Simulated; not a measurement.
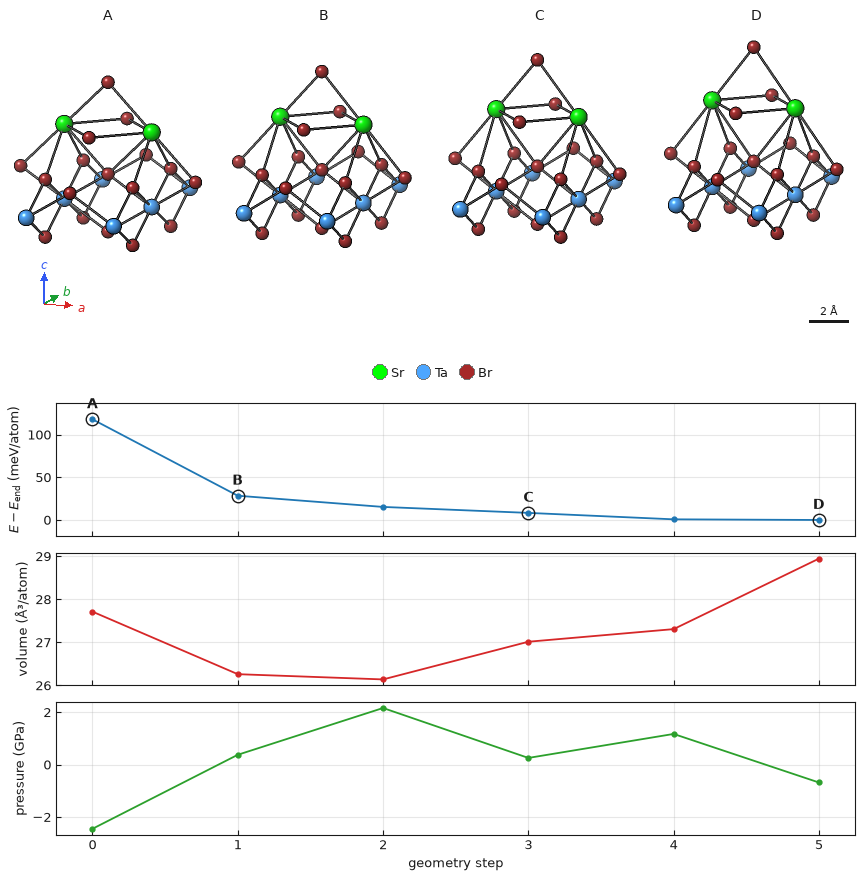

Frames of a relaxation of solid SrTaBr₅ (built on the YbGa5Co type), marked on the history of the run. The picture is a ball-and-stick view of the atoms within 5.8 Å of the atom that moves most (axes of the cell of the calculation), seen slightly off an axis.

Case: YbGa5Co type (P4/mmm, No. 123).

All numbers below come from DFT PBE, scalar-relativistic, plane waves, PAW.

Input file:
```yaml
crystal:
  lattice:
    - [4.9438500548, 0.0, 0.0]
    - [0.0, 4.9438500548, 0.0]
    - [0.0, 0.0, 7.9372981668]
  atoms:
    - { symbol: Sr, position: [0.0, 0.0, 0.0] }
    - { symbol: Ta, position: [0.0, 0.0, 0.5], spin: 0.99 }
    - { symbol: Br, position: [0.5, 0.5, 0.0] }
    - { symbol: Br, position: [0.5, 0.0, 0.30735] }
    - { symbol: Br, position: [0.0, 0.5, 0.30735] }
    - { symbol: Br, position: [0.5, 0.0, 0.69265] }
    - { symbol: Br, position: [0.0, 0.5, 0.69265] }
basis:
  ecutwfc: 420
kpoints:
  mp_grid: { grid: [8, 8, 6] }
hamiltonian:
  xc: pbe
scf:
  occupations: { method: gaussian, width: 0.1 }
output:
  forces: true
  stress: true
  eigenvalues: true
  populations: true
magnetization:
  spin_polarized: true
relax:
  adjacent_minimum: "off"
  f_tol: 0.01
  max_steps: 80
  cell: { stress_tol: 0.05 }
```

Command:
```bash
dft run input.yaml --threads 1 --pin off --max-ram 2560MiB --backend cpu --events-out ev --progress --plain --runs-dir out
```

What happens along the run?

The run was cut off at its time limit before the relaxation converged, so the last structure is only a point on the way. The largest moves relative to the cell, 0.21 Å, are those of Br4, Br5, Br6 and Br7. Br6 goes along −c. Ta and Sr stay in place. Cell: a = b 4.944 → 4.695 Å (−5.0 %), c 7.937 → 9.193 Å (+15.8 %). Volume +4.4 %. Near-neighbour distances that change, for instance: Sr1–Br4 3.473 → 3.838 Å, Sr1–Br3 3.496 → 3.320 Å, Ta2–Br4 2.907 → 2.818 Å. Among the angles between lasting bonds that change: Sr1–Br4–Sr1 90.8° → 75.4°, Sr1–Br4–Ta2 76.4° → 85.9°, Sr1–Br4–Ta2 167.1° → 161.3°. The space group stays P4/mmm (No. 123). Over 5 geometry steps the energy falls by 118 meV per atom. Largest force component: 0.26 eV/Å at the start, 0.26 eV/Å at the end. Pressure: −2.45 GPa at the start and −0.68 GPa at the end. From step 0 to 1: Br atoms move most (0.05 Å), volume −5.2 %, energy −89.6 meV per atom. From step 1 to 3: Br atoms move most (0.09 Å), volume +2.9 %, energy −20.1 meV per atom. From step 3 to 5: Br atoms move most (0.06 Å), volume +7.1 %, energy −8.3 meV per atom.

| step | E − E(0), meV/atom | largest force component, eV/Å | pressure, GPa | volume, Å³/atom |
| --- | --- | --- | --- | --- |
| 0 | 0.00 | 0.2562 | -2.45 | 27.714 |
| 1 | -89.63 | 0.3769 | 0.38 | 26.262 |
| 2 | -102.76 | 0.2490 | 2.16 | 26.140 |
| 3 | -109.77 | 0.0513 | 0.26 | 27.016 |
| 4 | -117.32 | 0.3688 | 1.17 | 27.309 |
| 5 | -118.08 | 0.2571 | -0.68 | 28.947 |

Run time: the PBE cell relaxation behind this (7 atoms in its input) was stopped at its time limit after 20 min of wall time on one thread of Intel Xeon Platinum 8488C (Sapphire Rapids), with a peak memory of 0.95 GiB. The host was shared, so the time is rough. The program was a development build.
